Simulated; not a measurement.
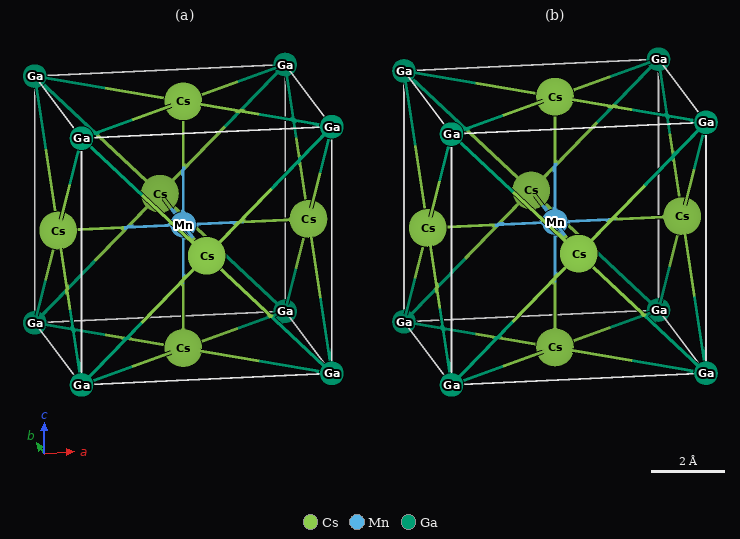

The structure of solid Cs₃MnGa (built on the cubic perovskite type) before (left) and after (right) a relaxation, at one scale.

The picture is a ball-and-stick view of the cell of the calculation, seen slightly off an axis.

Case: cubic perovskite type (Pm-3m, No. 221).

All numbers below come from an electronic-structure code, DFT PBE, scalar-relativistic, plane waves, PAW. Set-up: plane-wave cutoff 420 eV; k-point mesh 6 × 6 × 6; occupations gaussian; smearing width 0.1 eV; collinear spin; cell and atoms relaxed; force threshold 0.01 eV/Å; at most 80 steps.

Describe what moved and what it gained.

Answer. After 2 accepted moves (3 points after the start) the energy has fallen by 6.6 meV per cell of the calculation. All forces vanish by symmetry, so only the cell relaxes. Pressure: 0.12 GPa at the start and 0.00 GPa at the end. The SCF was repeated once at an unchanged geometry on a basis and grid sized afresh for the cell, which shifted the energy by 0.5 meV per cell of the calculation at most. The atoms keep their places relative to the cell (all moves are under 0.005 Å). The volume changes by +5.1 %, with a = b = c 7.071 → 7.189 Å (+1.7 %). Some distances before and after: Cs–Ga 5.000 → 5.084 Å, Cs–Mn 3.536 → 3.595 Å. The space group stays Pm-3m (No. 221). Cost: 4.8 min on 1 thread of Arm Neoverse V2, with other jobs on the host, peak memory 0.87 GiB.
